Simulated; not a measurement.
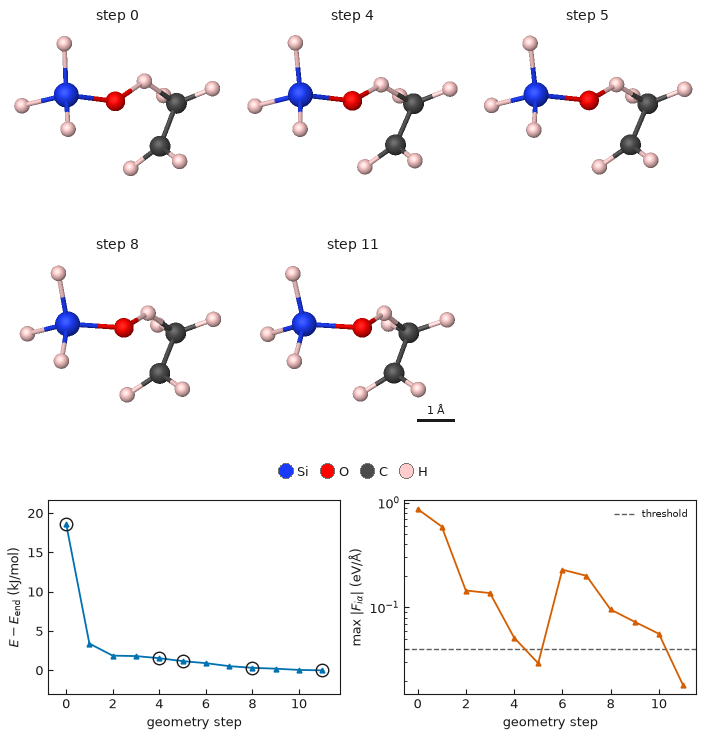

Frames of a constrained relaxation of C$_{2}$H$_{8}$OSi, marked on the history of the run. A ball-and-stick model, seen from a free direction.

The reaction that was planned forms O2–H5 and breaks O2–C3, C4–H5 (atoms numbered from 1 in input order).

The calculation used RKS PBE0-D4/def2-SVP.

The input:
```yaml
crystal:
  periodic: [false, false, false]
  atoms:
    - {symbol: Si, position_ang: [0.311600, 0.880800, 1.905400]}
    - {symbol: O, position_ang: [0.287000, 0.273000, 0.420700]}
    - {symbol: C, position_ang: [-0.323400, -1.204200, -0.844200]}
    - {symbol: C, position_ang: [-0.194000, -0.270700, -1.872300]}
    - {symbol: H, position_ang: [0.175600, 0.541500, -0.877300]}
    - {symbol: H, position_ang: [-1.050300, 1.192700, 2.361300]}
    - {symbol: H, position_ang: [1.107200, 2.110900, 1.874800]}
    - {symbol: H, position_ang: [0.908400, -0.094500, 2.821200]}
    - {symbol: H, position_ang: [0.475900, -1.882000, -0.597500]}
    - {symbol: H, position_ang: [-1.269000, -1.379600, -0.360300]}
    - {symbol: H, position_ang: [0.655300, -0.335500, -2.534900]}
    - {symbol: H, position_ang: [-1.084300, 0.167600, -2.297100]}
basis:
  gaussian: {orbitals: def2-SVP}
hamiltonian: {xc: pbe0, dispersion: d4}
relax: {f_tol: 0.04, max_steps: 150, escape_saddle: false, constraints: [{distance: [1, 4]}, {distance: [1, 2]}, {distance: [3, 4]}]}
```

Run as
```bash
dft run in.yaml --threads 4 --pin off --events-out ev --progress --plain --max-ram 9574MiB
```

**Describe the path.**

The energy falls by 18.7 kJ/mol in 11 geometry steps. The largest force component left free by the constraints goes from 0.87 to 0.018 eV/Å. The forces were under the threshold at step 5 (counted from 0), but the run went on from there. The atom that moves furthest after the best rigid fit is O2 (0.47 Å). By element the largest moves are O 0.47 Å, H 0.45 Å, C 0.10 Å, Si 0.09 Å. Among the contacts that change: Si1–O2 1.604 → 1.655 Å, Si1–H6 1.470 → 1.506 Å, Si1–H8 1.465 → 1.498 Å, Si1–H7 1.465 → 1.498 Å. Among the angles between lasting bonds that change: C3–C4–H5 83.3° → 74.9°, O2–Si1–H7 107.9° → 111.3°, H7–Si1–H8 110.5° → 108.1°. Among other motions, groups turn about Si1–O2 by about 40°. From step 0 to 4: H7 moves most (0.13 Å), energy −17.1 kJ/mol. From step 4 to 5: H6 moves most (0.08 Å), energy −0.37 kJ/mol. From step 5 to 8: H6 moves most (0.23 Å), energy −0.85 kJ/mol. From step 8 to 11: H6 moves most (0.19 Å), energy −0.32 kJ/mol.

Timing: the PBE0-D4/def2-SVP run behind this (12 atoms in its input) took 17 s of wall time on 4 threads of Arm Neoverse V1. The host was shared with other jobs. The program was a development build.
